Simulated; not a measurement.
**Run report: LaSb, single-point calculation**

System: LaSb (Fm-3m, 2 atoms in the cell).
Method: DFT, LDA, norm-conserving pseudopotentials, the program's default files, scalar-relativistic.

It belongs to a series of runs on one base structure; here: volume scaled by 0.45, norm-conserving files.

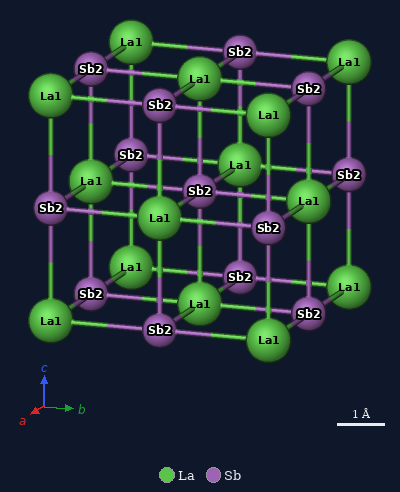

Figure 1. The input geometry (ball-and-stick view of the cell 4 times as large as that of the calculation, set on its symmetry axes, seen slightly off an axis; atoms are numbered from 1 in the order of the input). Near neighbours in the crystal (not all of them lie inside the picture): La has 6 Sb at 2.49 Å; Sb has 6 La at 2.49 Å.

## What the run reported

```csv
quantity,value
outcome,refused by the program
space group (tolerance 0.01 Å),Fm-3m (225)
hardware,"1 thread of Arm Neoverse V2, 24 GiB of memory available, shared host"
```

## Diagnosis

The program refused the input: “output.efg without hamiltonian.pseudopotentials.kind: paw|paw_fr|all_electron or hamiltonian.pseudopotentials.kind: all_electron — the all-electron EFG reconstruction needs the PAW one-centre densities …”

## Input file
```yaml
crystal:
  lattice:
    - [0.0, 2.4866741081, 2.4866741081]
    - [2.4866741081, 0.0, 2.4866741081]
    - [2.4866741081, 2.4866741081, 0.0]
  atoms:
    - { symbol: La, position: [0.0, 0.0, 0.0] }
    - { symbol: Sb, position: [0.5, 0.5, 0.5] }
kpoints:
  mp_grid: { grid: [10, 10, 10] }
scf:
  occupations: { method: fermi_dirac, width: 0.05 }
hamiltonian:
  xc: lda
  pseudopotentials: { kind: nc }
output:
  forces: true
  stress: true
  eigenvalues: true
  efg: { contact_densities: true }
  populations: true
```

Command:
```bash
dft run input.yaml --threads 1 --pin off --max-ram 2048MiB --backend cpu --events-out ev --progress --plain --runs-dir out
```

## Output
```
Error: output.efg without hamiltonian.pseudopotentials.kind: paw|paw_fr|all_electron or hamiltonian.pseudopotentials.kind: all_electron — the all-electron EFG reconstruction needs the PAW one-centre densities; drop the efg request, or set kind: paw (paw_fr under spin-orbit coupling) (under a functional that reads the kinetic-energy density, kind: paw is refused in some combinations and carries risks of its own in the rest: see hamiltonian.xc for the refusals and hamiltonian.pseudopotentials.kind for the risks, both in the input reference; kind: paw is refused beside gw.static_remainder)
```

Time and hardware: the run behind this (2 atoms in its input) lasted 0.02 s of wall time on one thread of Arm Neoverse V2. The machine was shared, so the time is rough. The program was a development build.
